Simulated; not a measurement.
**Mg2H2O3: one candidate structure**

Where does Mg2H2O3 go from the start given, In2Co3S2 type (R-3m, No. 166)?

Program: an electronic-structure code. Level of theory: DFT PBE, scalar-relativistic, plane waves, PAW. These are calculated values, not measurements.

1 further run of the same task is left out (set aside as unsound or not needed).

## Step 1: The system as given

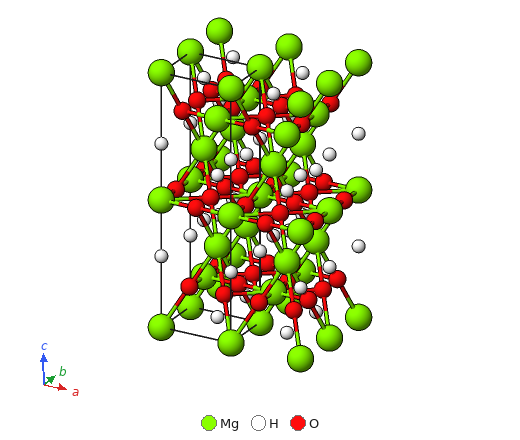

The starting structure, seen slightly off an axis (magnesium green, hydrogen white, oxygen red). 2×2×1 cells are drawn. Atoms on the faces are drawn again on the opposite ones. The cell drawn here is the conventional one.

Structure file:

```
Mg H O
1.0
     2.17507    1.25578    3.72695
    -2.17507    1.25578    3.72695
     0.00000   -2.51155    3.72695
Mg H O
2 2 3
Direct
  0.00000 0.00000 0.00000
  0.50000 0.50000 0.50000
  0.27900 0.27900 0.27900
  0.72100 0.72100 0.72100
  0.50000 0.00000 0.00000
  0.00000 0.50000 0.00000
  0.00000 0.00000 0.50000
```

## Step 2: A first look at the start

input.yaml reads:

```yaml
crystal:
  lattice:
    - [2.175068174, 1.2557761957, 3.7269482401]
    - [-2.175068174, 1.2557761957, 3.7269482401]
    - [0.0, -2.5115523916, 3.7269482401]
  atoms:
    - { symbol: Mg, position: [0.0, 0.0, 0.0] }
    - { symbol: Mg, position: [0.5, 0.5, 0.5] }
    - { symbol: H, position: [0.279, 0.279, 0.279] }
    - { symbol: H, position: [0.721, 0.721, 0.721] }
    - { symbol: O, position: [0.5, 0.0, 0.0] }
    - { symbol: O, position: [0.0, 0.5, 0.0] }
    - { symbol: O, position: [0.0, 0.0, 0.5] }
basis:
  ecutwfc: 420
kpoints:
  mp_grid: { grid: [6, 6, 6] }
hamiltonian:
  xc: pbe
scf:
  occupations: { method: gaussian, width: 0.1 }
  lower_state_search: "off"
output:
  forces: true
  stress: true
  eigenvalues: true
```

Run with:

```
$ dft run input.yaml --threads 1 --pin off --max-ram 2560MiB --backend cpu --events-out ev --progress --plain --runs-dir out
```

Standard output, shortened:

```text
Warning: RAYON_NUM_THREADS=1 ignored (pool sized by the plan → 1); use --threads N
[...]
Pseudopotentials: kind: paw
Pseudopotential: Mg, paw, valence charge 10, recommended cutoff 420 eV (normal), Mg.paw
Pseudopotential: H, paw, valence charge 1, recommended cutoff 420 eV (normal), H.paw
Pseudopotential: O, paw, valence charge 6, recommended cutoff 420 eV (normal), O.paw
Functional definition: PBE
[...]
Crystal: 7 atoms, lattice volume = 61.079 Å³
Basis set: ecut = 420 eV, 1195 PW (Γ), exchange–correlation on 64×64×64 points (8 copies of the dense FFT grid, shifted against one another)
Bands: 27, of which v1, the nominal top of the filled ones, is band 20 counted from 1 (19 counted from 0)
Symmetry: 12 space group operations
Space group: R-3m (ITA 166), of the structure as read, at distance tolerance 3.9e-5 Å
k-points: 32 of 216
[...]
SCF iter   1: F=—  HF=-5575.626388 eV  |F-HF|=—  |Δ(HF+E_count)|=         —  Δρ=3.23e-2  dr2=5.67e-1  ethr=1.77e-3  ⟨swp⟩=5.8  Hψ=3875  notcnv=0  defer=14
[...]
SCF iter   8: F=-5575.543737 eV  HF=-5575.543737 eV  |F-HF|=1.07e-8  |Δ(HF+E_count)|=   8.55e-8  Δρ=9.17e-6  dr2=5.58e-8  ethr=2.50e-10  ⟨swp⟩=8.4  Hψ=3559  notcnv=0
[...]
SCF converged after 8 iterations
Free energy (F): -5575.543737 eV
[...]
E sigma→0 (E₀):  -5575.530063 eV
Entropy (-TS):   -0.027348 eV (-3.907 meV/atom)
Fermi energy:    7.539634 eV
[...]
--- Forces (eV/Å), atoms counted from 1 ---
  atom   1  Mg     0.00000000     0.00000000     0.00000000
  atom   2  Mg     0.00000000     0.00000000     0.00000000
  atom   3  H      0.00000000     0.00000000    -0.46372957
  atom   4  H     -0.00000000    -0.00000000     0.46372957
  atom   5  O      0.00000000     0.00000000     0.00000000
  atom   6  O     -0.00000000     0.00000000     0.00000000
  atom   7  O      0.00000000     0.00000000     0.00000000
[...]
--- Stress (GPa, compression-positive) ---
       18.357329       0.000000       0.000000
        0.000000      18.357329       0.000000
       -0.000000       0.000000     -17.155259
  P = ⅓ Tr σ = 6.5198 GPa (65.198 kbar)
--- Band table (eV; the first three rows and the last of 32) ---
  k-point 0: bands = ["-68.3549", "-67.9943", "-35.1481", "-35.1481", "-35.0387", "-34.8563", "-34.7007", "-34.7007", "-13.0775", "-9.5835", "-9.5835", "-0.6199", "1.2538", "1.7242", "1.7242", "3.1953", "4.2870", "4.2870", "7.0524", "8.0864", "8.0864", "9.5911", "11.5320", "13.4246", [...]
[...]
```

Wall time 2.8 s (1 thread of Arm Neoverse V1, shared host); peak memory 0.33 GiB.

Read-out: pressure 6.5 GPa, largest force 0.46 eV/Å, gap on this mesh none (metal). Stress or forces are large, so a loose relaxation on a coarse mesh comes first.

## Step 3: A loose first relaxation

input.yaml: that of step 2 with these lines changed.

```diff
@@ -10,5 +10,5 @@
     - { symbol: H, position: [0.721, 0.721, 0.721] }
-    - { symbol: O, position: [0.5, 0.0, 0.0] }
-    - { symbol: O, position: [0.0, 0.5, 0.0] }
-    - { symbol: O, position: [0.0, 0.0, 0.5] }
+    - { symbol: O, position: [0.5, 0.0, 0.0], spin: 0.41 }
+    - { symbol: O, position: [0.0, 0.5, 0.0], spin: 0.41 }
+    - { symbol: O, position: [0.0, 0.0, 0.5], spin: 0.41 }
 basis:
@@ -26 +26,9 @@
   eigenvalues: true
+  populations: true
+magnetization:
+  spin_polarized: true
+relax:
+  adjacent_minimum: "off"
+  f_tol: 0.04
+  max_steps: 70
+  cell: { stress_tol: 0.4 }
```

Run with:

```
$ dft run input.yaml --threads 1 --pin off --max-ram 2560MiB --backend cpu --events-out ev --progress --plain --runs-dir out
```

Standard output:

```text
Warning: RAYON_NUM_THREADS=1 ignored (pool sized by the plan → 1); use --threads N
Engine: dft, aarch64-unknown-linux-gnu
Pseudopotentials: kind: paw
Pseudopotential: Mg, paw, valence charge 10, recommended cutoff 420 eV (normal), Mg.paw
Pseudopotential: H, paw, valence charge 1, recommended cutoff 420 eV (normal), H.paw
Pseudopotential: O, paw, valence charge 6, recommended cutoff 420 eV (normal), O.paw
Functional definition: PBE
  parameter kappa = 0.804
  parameter beta = 0.06672455060314922
  exchange = pbe_x(kappa = kappa, mu = beta*pi^2/3)
  correlation = pbe_c(beta = beta)
Crystal: 7 atoms, lattice volume = 61.079 Å³
Basis set: ecut = 420 eV, 1195 PW (Γ), exchange–correlation on 64×64×64 points (8 copies of the dense FFT grid, shifted against one another)
Bands: 28, of which v1, the nominal top of the filled ones, is band 20 counted from 1 (19 counted from 0)
Symmetry: 12 space group operations
Space group: R-3m (ITA 166), of the structure as read, at distance tolerance 3.9e-5 Å
Magnetic group: BNS 166.97 (UNI 1327), of the structure as read, at distance tolerance 3.9e-5 Å
k-points: 32 of 216
Non-local potential: Mg, projectors of the file, l = 0: 3, l = 1: 2, l = 2: 1
Non-local potential: H, projectors of the file, l = 0: 2, l = 1: 1
Non-local potential: O, projectors of the file, l = 0: 2, l = 1: 2, l = 2: 1
PAW form: soft (Blöchl's): semilocal exchange-correlation on the pseudo side does not see the compensation charge
PAW one-centre angular grid: Mg, 110 points (default); XC on 64 Gauss nodes
PAW one-centre angular grid: H, 110 points (default); XC on 64 Gauss nodes
PAW one-centre angular grid: O, 110 points (default); XC on 64 Gauss nodes
Initial density: superposition of atomic densities (chi_scale 0.1, normalization cell, long waves kept (reshape's long-wave potential 0.02 eV rms))
Starting moments: Σ|m| = 1.23 μB on 3 of 7 sites
Initial wavefunctions: pseudopotential atomic-orbital guess
Functional: x = pbe(κ = 0.804, μ = 0.2195149727645171), c = pbe(β = 0.06672455060314922)
SCF iter   1: F=—  HF=-5576.562446 eV  |F-HF|=—  |Δ(HF+E_count)|=         —  Δρ=5.01e-2 (↑4.92e-2 ↓5.01e-2)  dr2=3.65e0  dr2_m=7.77e-2  M=0.832 μB ∫|m|=0.859 μB  β_m=0.30  ethr=3.10e-3  ⟨swp⟩=5.7  Hψ=8211  notcnv=0  defer=10
preconditioner: auto → Kerker (q_TF=auto, 2.542 Å⁻¹)  [metal: Δε(μ)=0.010 eV  Ē_g=12.868 eV  σ=0.100 eV  W_gap=0.06  n_scr=14 (ndim 8)  ℏωp=23.3 eV  f_vac=0.000  D(μ)=4.87/eV (n_scr^D=58)]
spin=Collinear: Kerker preconditioning applied to the charge; magnetization (m = ρ↑ − ρ↓) channel mixes plain (no charge-response kernel on spin).
SCF iter   2: F=—  HF=-5575.978031 eV  |F-HF|=—  |Δ(HF+E_count)|=   5.84e-1  Δρ=3.37e-2 (↑2.74e-2 ↓3.37e-2)  dr2=1.35e0  dr2_m=4.78e-2  M=0.894 μB ∫|m|=0.919 μB  β_m=0.30  ethr=3.10e-3  ⟨swp⟩=2.0  Hψ=2682  notcnv=0  defer=113
SCF iter   3: F=—  HF=-5575.696604 eV  |F-HF|=—  |Δ(HF+E_count)|=   2.81e-1  Δρ=1.82e-2 (↑1.48e-2 ↓1.82e-2)  dr2=4.47e-1  dr2_m=3.70e-2  M=0.958 μB ∫|m|=0.979 μB  β_m=0.30  ethr=3.10e-3  ⟨swp⟩=3.0  Hψ=2921  notcnv=0  defer=113
SCF iter   4: F=—  HF=-5575.596477 eV  |F-HF|=—  |Δ(HF+E_count)|=   1.00e-1  Δρ=9.58e-3 (↑9.58e-3 ↓7.05e-3)  dr2=3.52e-2  dr2_m=2.42e-2  M=1.008 μB ∫|m|=1.025 μB  β_m=1.00  ethr=1.12e-3  ⟨swp⟩=2.5  Hψ=3454  notcnv=0  defer=115
SCF iter   5: F=—  HF=-5575.606582 eV  |F-HF|=—  |Δ(HF+E_count)|=   1.01e-2  Δρ=5.51e-3 (↑5.51e-3 ↓4.52e-3)  dr2=1.45e-2  dr2_m=8.89e-3  M=1.149 μB ∫|m|=1.164 μB  β_m=1.00  ethr=8.81e-5  ⟨swp⟩=2.0  Hψ=3506  notcnv=0  defer=116
SCF iter   6: F=—  HF=-5575.616357 eV  |F-HF|=—  |Δ(HF+E_count)|=   9.78e-3  Δρ=3.46e-3 (↑3.46e-3 ↓3.43e-3)  dr2=1.32e-3  dr2_m=5.97e-3  M=1.271 μB ∫|m|=1.287 μB  β_m=1.00  ethr=3.62e-5  ⟨swp⟩=2.0  Hψ=3365  notcnv=0  defer=116
SCF iter   7: F=—  HF=-5575.622752 eV  |F-HF|=—  |Δ(HF+E_count)|=   6.39e-3  Δρ=2.27e-3 (↑2.11e-3 ↓2.27e-3)  dr2=4.53e-4  dr2_m=2.49e-3  M=1.338 μB ∫|m|=1.356 μB  β_m=1.00  ethr=3.30e-6  ⟨swp⟩=2.0  Hψ=2938  notcnv=0  defer=116
SCF iter   8: F=—  HF=-5575.627967 eV  |F-HF|=—  |Δ(HF+E_count)|=   5.22e-3  Δρ=1.31e-3 (↑1.31e-3 ↓1.26e-3)  dr2=3.95e-4  dr2_m=7.78e-4  M=1.366 μB ∫|m|=1.388 μB  β_m=1.00  ethr=1.13e-6  ⟨swp⟩=2.0  Hψ=2956  notcnv=0  defer=116
SCF iter   9: F=—  HF=-5575.631712 eV  |F-HF|=—  |Δ(HF+E_count)|=   3.75e-3  Δρ=8.84e-4 (↑4.55e-4 ↓8.84e-4)  dr2=1.36e-4  dr2_m=2.27e-4  M=1.382 μB ∫|m|=1.406 μB  β_m=0.30  ethr=9.87e-7  ⟨swp⟩=2.0  Hψ=2873  notcnv=0  defer=116
Mixer restart at iter 9: flushing history
spin-set hold released at iteration 9 (site moments contracting): the magnetisation degrees of freedom join the quasi-Newton model from the next iteration; the mixer history was flushed
SCF iter  10: F=—  HF=-5575.634757 eV  |F-HF|=—  |Δ(HF+E_count)|=   3.04e-3  Δρ=9.70e-4 (↑9.70e-4 ↓8.37e-4)  dr2=1.02e-4  dr2_m=4.31e-4  M=1.390 μB ∫|m|=1.414 μB  β_m=0.65  ethr=3.39e-7  ⟨swp⟩=2.0  Hψ=2346  notcnv=0  defer=116
SCF iter  11: F=—  HF=-5575.638373 eV  |F-HF|=—  |Δ(HF+E_count)|=   3.62e-3  Δρ=1.01e-3 (↑8.39e-4 ↓1.01e-3)  dr2=6.26e-5  dr2_m=4.53e-4  M=1.410 μB ∫|m|=1.437 μB  β_m=0.82  ethr=2.55e-7  ⟨swp⟩=2.0  Hψ=2495  notcnv=0  defer=116
SCF iter  12: F=—  HF=-5575.639152 eV  |F-HF|=—  |Δ(HF+E_count)|=   7.78e-4  Δρ=1.03e-3 (↑1.03e-3 ↓2.77e-4)  dr2=4.40e-4  dr2_m=2.28e-4  M=1.432 μB ∫|m|=1.463 μB  β_m=0.91  ethr=1.57e-7  ⟨swp⟩=2.0  Hψ=2495  notcnv=0  defer=116
SCF iter  13: F=—  HF=-5575.639226 eV  |F-HF|=—  |Δ(HF+E_count)|=   7.40e-5  Δρ=8.16e-5 (↑8.16e-5 ↓5.54e-5)  dr2=6.78e-6  dr2_m=1.82e-6  M=1.443 μB ∫|m|=1.476 μB  β_m=0.96  ethr=1.57e-7  ⟨swp⟩=2.0  Hψ=2452  notcnv=0  defer=116
SCF iter  14: F=—  HF=-5575.639202 eV  |F-HF|=—  |Δ(HF+E_count)|=   2.41e-5  Δρ=3.49e-5 (↑3.49e-5 ↓1.81e-5)  dr2=1.80e-6  dr2_m=1.89e-7  M=1.444 μB ∫|m|=1.477 μB  β_m=0.98  ethr=1.69e-8  ⟨swp⟩=2.0  Hψ=2403  notcnv=0  defer=116
SCF iter  15: F=-5575.639202 eV  HF=-5575.639202 eV  |F-HF|=6.19e-8  |Δ(HF+E_count)|=   1.66e-8  Δρ=5.47e-6 (↑4.52e-6 ↓5.47e-6)  dr2=7.93e-8  dr2_m=2.10e-9  M=1.443 μB ∫|m|=1.477 μB  ethr=2.50e-10  ⟨swp⟩=8.3  Hψ=8331  notcnv=0
SCF 1 converged in 15 iterations: F = -5575.639202 eV  dr2 = 7.93e-8
relax step   1: F+E_penalty+E_count = -5575.63920156 eV  Δ(F+E_penalty+E_count) = +0.000e0 eV  max|allowed force component| = 6.147e-1 eV/Å  Δτ_max = 0.0000 Å  P = +7.863 GPa  Ω = 61.079 Å³  (15 SCF iters, dr2 threshold 1.00e-7 eV, accepted)
[... from here on, the SCF cycles and remarks between the steps are left out ...]
relax step   2: F+E_penalty+E_count = -5576.77945903 eV  Δ(F+E_penalty+E_count) = -1.140e0 eV  max|allowed force component| = 1.282e0 eV/Å  Δτ_max = 0.0666 Å  P = +3.036 GPa  Ω = 62.425 Å³  energy of the carried Pulay correction = -4.981e-3 eV  (9 SCF iters, dr2 threshold 7.00e-7 eV, accepted)
relax step   3: F+E_penalty+E_count = -5578.05039732 eV  Δ(F+E_penalty+E_count) = -1.271e0 eV  max|allowed force component| = 2.393e0 eV/Å  Δτ_max = 0.1276 Å  P = -1.123 GPa  Ω = 63.400 Å³  energy of the carried Pulay correction = -8.523e-3 eV  (9 SCF iters, dr2 threshold 7.00e-7 eV, accepted)
relax step   4: F+E_penalty+E_count = -5579.80989306 eV  Δ(F+E_penalty+E_count) = -1.759e0 eV  max|allowed force component| = 2.955e0 eV/Å  Δτ_max = 0.1950 Å  P = -4.895 GPa  Ω = 63.872 Å³  energy of the carried Pulay correction = -1.021e-2 eV  (12 SCF iters, dr2 threshold 7.00e-7 eV, accepted)
relax step   5: F+E_penalty+E_count = -5581.03389783 eV  Δ(F+E_penalty+E_count) = -1.224e0 eV  max|allowed force component| = 2.198e0 eV/Å  Δτ_max = 0.1951 Å  P = -5.496 GPa  Ω = 62.841 Å³  energy of the carried Pulay correction = -6.499e-3 eV  (8 SCF iters, dr2 threshold 7.00e-7 eV, accepted)
relax step   6: F+E_penalty+E_count = -5581.58037494 eV  Δ(F+E_penalty+E_count) = -5.465e-1 eV  max|allowed force component| = 6.904e-1 eV/Å  Δτ_max = 0.1951 Å  P = -2.095 GPa  Ω = 61.092 Å³  energy of the carried Pulay correction = -4.990e-5 eV  (8 SCF iters, dr2 threshold 7.00e-7 eV, accepted)
relax step   7: F+E_penalty+E_count = -5581.64465021 eV  Δ(F+E_penalty+E_count) = -6.428e-2 eV  max|allowed force component| = 3.195e-1 eV/Å  Δτ_max = 0.0803 Å  P = -0.651 GPa  Ω = 61.704 Å³  energy of the carried Pulay correction = -2.327e-3 eV  (7 SCF iters, dr2 threshold 7.00e-7 eV, accepted)
relax step   8: F+E_penalty+E_count = -5581.65617093 eV  Δ(F+E_penalty+E_count) = -1.152e-2 eV  max|allowed force component| = 8.834e-2 eV/Å  Δτ_max = 0.0344 Å  P = -0.045 GPa  Ω = 61.364 Å³  energy of the carried Pulay correction = -1.064e-3 eV  (6 SCF iters, dr2 threshold 7.00e-7 eV, accepted)
relax step   9: F+E_penalty+E_count = -5581.65710655 eV  Δ(F+E_penalty+E_count) = -9.356e-4 eV  max|allowed force component| = 3.262e-3 eV/Å  Δτ_max = 0.0090 Å  P = +0.073 GPa  Ω = 61.294 Å³  energy of the carried Pulay correction = -8.051e-4 eV  (5 SCF iters, dr2 threshold 4.88e-7 eV, accepted)
relax step  10: F+E_penalty+E_count = -5581.75823710 eV  Δ(F+E_penalty+E_count) = -1.011e-1 eV  max|allowed force component| = 1.110e-2 eV/Å  Δτ_max = 0.0000 Å  P = +2.106 GPa  Ω = 61.294 Å³  stress off target by 3.20e0 GPa  SCF on the basis re-selected at this cell (its energy is not comparable with the rows above)  (6 SCF iters)
relax step  11: F+E_penalty+E_count = -5581.76558222 eV  Δ(F+E_penalty+E_count) = -7.345e-3 eV  max|allowed force component| = 3.411e-3 eV/Å  Δτ_max = 0.0068 Å  P = +0.294 GPa  Ω = 61.970 Å³  energy of the carried Pulay correction = -2.777e-3 eV  (7 SCF iters, dr2 threshold 7.00e-7 eV, accepted)
relax step  12: F+E_penalty+E_count = -5581.76531704 eV  Δ(F+E_penalty+E_count) = +2.652e-4 eV  max|allowed force component| = 1.665e-4 eV/Å  Δτ_max = 0.0013 Å  P = +0.009 GPa  Ω = 62.080 Å³  energy of the carried Pulay correction = -3.251e-3 eV  (6 SCF iters, dr2 threshold 4.90e-7 eV, accepted)
relax step  13: F+E_penalty+E_count = -5581.76889734 eV  Δ(F+E_penalty+E_count) = -3.580e-3 eV  max|allowed force component| = 6.373e-4 eV/Å  Δτ_max = 0.0000 Å  P = +0.048 GPa  Ω = 62.080 Å³  stress off target by 9.47e-2 GPa  SCF on the basis re-selected at this cell (its energy is not comparable with the rows above)  (4 SCF iters)
basis re-selected at this cell: Δ(F+E_penalty+E_count) = -3.580e-3 eV, ΔP = +0.039 GPa vs the last step (what re-selecting the basis moved, of the pressure what is left beyond the Pulay correction that the steps carried, after the strain that the cell walked since its last selection, with what the two solves' SCF thresholds leave and, on support functions, any second-order correction that the steps lacked; it is no measure of the basis error at this ecutwfc). This SCF's stress stands 9.47e-2 GPa from its target on what of the cell is left free (relax.cell.stress_tol is 4.00e-1 GPa) and its largest allowed force component is 6.37e-4 eV/Å (relax.f_tol is 4.00e-2 eV/Å): within both
SCF converged after 4 iterations
Magnetization: -0.0000 μB (20.0000 up, 20.0000 down)
Absolute magnetization: 0.0000 μB (∫|ρ↑−ρ↓|, with the PAW one-centre terms)
Spin contamination: 0.0000 ħ² per cell (⟨S²⟩ above its minimum at these occupations)
Per-site moments (μB) at R_I (Å): [(1.9897983227295627e-9, 0.7493442254145698), (1.9868584087666792e-8, 1.0050490796344944), (5.336275018120652e-8, 0.5939392311225888), (5.336275018021405e-8, 0.5939392311225891), (-7.282034377738147e-8, 0.5939392311225888), (-7.282034398909583e-8, 0.5939392311225888), (-7.282034382375373e-8, 0.5939392311225888)]
Free energy (F): -5581.768897 eV
Harris-Foulkes:  -5581.768897 eV  (|F-HF|=2.98e-8)
Internal energy: -5581.768856 eV  (E = F + TS)
E sigma→0 (E₀):  -5581.768877 eV
Entropy (-TS):   -0.000041 eV (-0.006 meV/atom)
Fermi energy:    6.620338 eV
--- Per-component energies (eV) ---
  E_band       = -705.756830
  E_kinetic    = 707.382406
  E_local      = -4140.477128  (includes V_loc(G=0)·N_el)
  E_nonlocal   = 336.350914
  E_hartree    = 1469.429943
  E_xc         = -299.620350
  E_vxc        = -383.785760  (∫ρ·V_xc dr)
  E_paw        = -1059.572510  (= ΣΔE_a)
  E_vpaw       = -164.092877  (= ΣTr[D̂ρ^β])
  E_aug_tail   = 0.005814  (compensation charges beyond the density's cutoff)
  E_ewald      = -2595.267944
  E_smearing   = -0.000041  (= −TS)
  E_closure    = -0.000000  (closes the sum)
  Σ components = -5581.768897   (vs F -5581.768897, Δ=0.00e0)
--- Forces (eV/Å), atoms counted from 1 ---
  atom   1  Mg     0.00000000     0.00000000     0.00000000
  atom   2  Mg    -0.00000000     0.00000000     0.00000000
  atom   3  H     -0.00000000    -0.00000000     0.00063726
  atom   4  H      0.00000000     0.00000000    -0.00063726
  atom   5  O     -0.00000000    -0.00000000     0.00000000
  atom   6  O     -0.00000000     0.00000000     0.00000000
  atom   7  O     -0.00000000    -0.00000000     0.00000000
  max |Σ_I F_I| component: 2.50e-29 eV/Å
--- Stress (GPa, compression-positive) ---
        0.094660       0.000000      -0.000000
        0.000000       0.094660       0.000000
       -0.000000       0.000000      -0.045011
  P = ⅓ Tr σ = 0.0481 GPa (0.481 kbar)
--- Band table (eV; the first three rows and the last of 64) ---
  k-point 0 ↑: bands = ["-69.9245", "-67.1130", "-36.7896", "-36.6208", "-36.6208", "-33.8794", "-33.8794", "-33.8789", "-12.8019", "-9.9527", "-9.9527", "-2.6482", "2.1536", "2.1536", "3.5599", "4.1803", "4.1803", "6.2614", "6.2614", "6.2907", "6.7821", "10.2815", "13.9239", "13.9239", "13.9907", "14.8785", "17.6647", "17.6647"]
[... 3 lines left out ...]
--- Relaxed structure (11 steps of the walk, 11 accepted, 2 SCFs on fresh bases) ---
  F+E_penalty+E_count = -5581.76889734 eV   max|allowed force component| = 6.373e-4 eV/Å   (the final SCF, on the basis selected at the relaxed cell)
  cell:  # Å, volume = 62.0805 Å³
    - [2.436482617295744, 1.406703894944542, 3.018823003626951]
    - [-2.436482617295744, 1.406703894944542, 3.018823003626951]
    - [1.2366078297733616e-33, -2.8134077899700833, 3.018823003589207]
  atoms:
    - { symbol: Mg, position: [3.463200422592948e-19, 3.463200422592947e-19, 3.4632004225681297e-19] }
    - { symbol: Mg, position: [0.49999999999999994, 0.49999999999999994, 0.4999999999999999] }
    - { symbol: H, position: [0.2005850248519719, 0.2005850248519719, 0.20058502485197188] }
    - { symbol: H, position: [0.7994149751480281, 0.7994149751480281, 0.7994149751480281] }
    - { symbol: O, position: [0.4999999999999999, -2.7755575615628914e-17, -2.7755575615628914e-17] }
    - { symbol: O, position: [-2.7755575615628914e-17, 0.4999999999999999, -2.7755575615628914e-17] }
    - { symbol: O, position: [2.7755575615628914e-17, 2.7755575615628914e-17, 0.4999999999999999] }
--- Löwdin populations: 7 sites ---
  site symbol       q [e]    m [muB]
     0     Mg      8.4186     0.0000
     1     Mg      8.4408     0.0000
     2      H      0.7257     0.0000
     3      H      0.7257     0.0000
     4      O      7.1052    -0.0000
     5      O      7.1052    -0.0000
     6      O      7.1052    -0.0000
  spilling = 0.009339 (of n_electrons = 40.000000)
```

Run time: 90 s. Hardware: 1 thread of Arm Neoverse V1, shared host; peak memory 0.38 GiB.

The steps of the relaxation:

| step | energy from step 1 (eV/cell) | largest force component (eV/Å) | pressure (GPa) | volume (Å³) |
| --- | --- | --- | --- | --- |
| 1 | 0.0000 | 0.6147 | 7.86 | 61.08 |
| 2 | -1.1403 | 1.2817 | 3.04 | 62.43 |
| 3 | -2.4112 | 2.3934 | -1.12 | 63.40 |
| 4 | -4.1707 | 2.9547 | -4.90 | 63.87 |
| 5 | -5.3947 | 2.1981 | -5.50 | 62.84 |
| 6 | -5.9412 | 0.6904 | -2.10 | 61.09 |
| 7 | -6.0054 | 0.3195 | -0.65 | 61.70 |
| 8 | -6.0170 | 0.0883 | -0.04 | 61.36 |
| 9 | -6.0179 | 0.0033 | 0.07 | 61.29 |
| 10 | -6.1190 | 0.0111 | 2.11 | 61.29 |
| 11 | -6.1264 | 0.0034 | 0.29 | 61.97 |
| 12 | -6.1261 | 0.0002 | 0.01 | 62.08 |
| 13 | -6.1297 | 0.0006 | 0.05 | 62.08 |

Step 1 is the start. Steps 10, 13 each repeat the geometry before them on a plane-wave basis chosen anew, so the energy can jump there without any move.

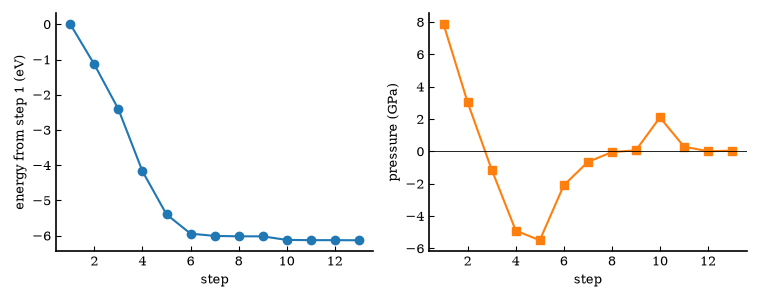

Energy and pressure along the relaxation.

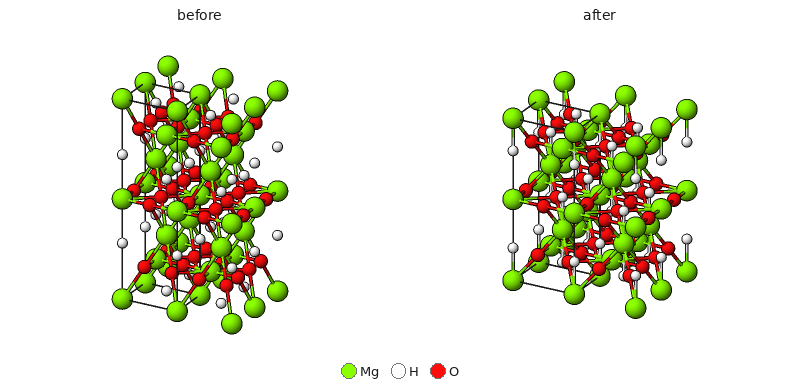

Before and after, at one scale.

Lengths and angles in the start's conventional setting:

|  | before | after | change |
| --- | --- | --- | --- |
| a (Å) | 4.350 | 4.873 | +12.0 % |
| b (Å) | 4.350 | 4.873 | +12.0 % |
| c (Å) | 11.181 | 9.056 | -19.0 % |
| volume (Å³/atom) | 8.73 | 8.87 | +1.6 % |
| shortest distance (Å) | 1.776 | 1.440 | -18.9 % |
| space group (0.01 Å) | R-3m | R-3m | same |

Forces and stress were held to the start's 12 operations: a distortion of lower symmetry was not tested.

Site by site:

| atom | Löwdin electrons |
| --- | --- |
| Mg1 | 8.42 |
| Mg2 | 8.44 |
| H3 | 0.73 |
| H4 | 0.73 |
| O5 | 7.11 |
| O6 | 7.11 |
| O7 | 7.11 |

The Löwdin counts miss 0.37 of the 40 electrons, which the atomic orbitals do not span, so they are no charges.

(Continued in part 2 of 2.)
